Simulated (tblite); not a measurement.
**Relaxed scan of CH₇B₃O**

- system: CH₇B₃O (B3H7(CO))
- method: GFN2-xTB relaxed scan under a harmonic restraint, gas phase (tblite 0.8.0)

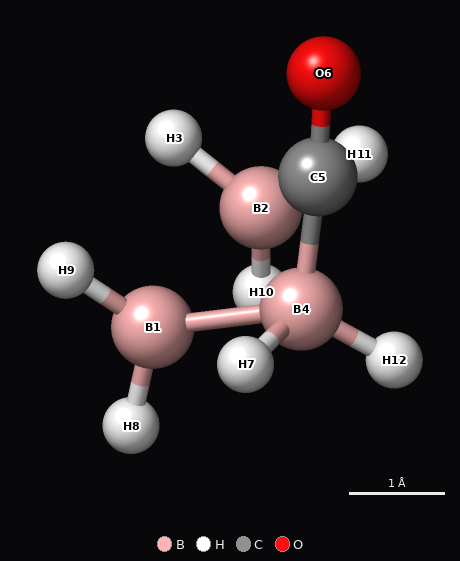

Fig. 1: The input geometry (ball-and-stick view, seen at a tilt; atoms are numbered from 1 in the order of the input).

Input:
```
{"job": {"xc": "GFN2-xTB", "basis": "xTB", "coordinate": [["d", [2, 0], 1], ["d", [9, 0], -1]], "kind": "drive"}, "charge": 0, "multiplicity": 1}
B     -0.706126    -0.958216     0.367669
B     -0.491478     1.143334     0.455855
H     -0.262034     1.001658     1.601702
B      0.351410    -0.474643    -0.906065
C      1.596229     0.049227    -0.333137
O      2.569065     0.394537     0.165648
H      0.438578    -1.669627    -0.962465
H     -1.785213    -1.282585     0.057832
H     -0.277262    -1.430060     1.349153
H     -1.611438     1.205296     0.107765
H      0.172243     1.982903    -0.041980
H      0.015713     0.030241    -1.912864
```

The first line tells a small driver script what to run in tblite; the rest is the geometry in Å.

Machine: 1 CPU thread, shared host.

Run as:
```bash
OMP_NUM_THREADS=1 python <driver script> task.json out
```

Log:
```
point  coordinate     E/eV
  0      0.164     -364.55482
  1      0.334     -364.62044
  2      0.498     -364.70740
  3      0.659     -364.81269
  4      0.815     -364.92157
  5      0.966     -365.01984
  6      1.112     -365.08944
  7      1.256     -365.12540
```

Results in brief:

| quantity | value |
| --- | --- |
| outcome | converged |
| wall time | 0.85 s |
| peak memory | 0.18 GiB |

Hardware: one thread of Arm Neoverse V1. The machine was shared with other jobs.
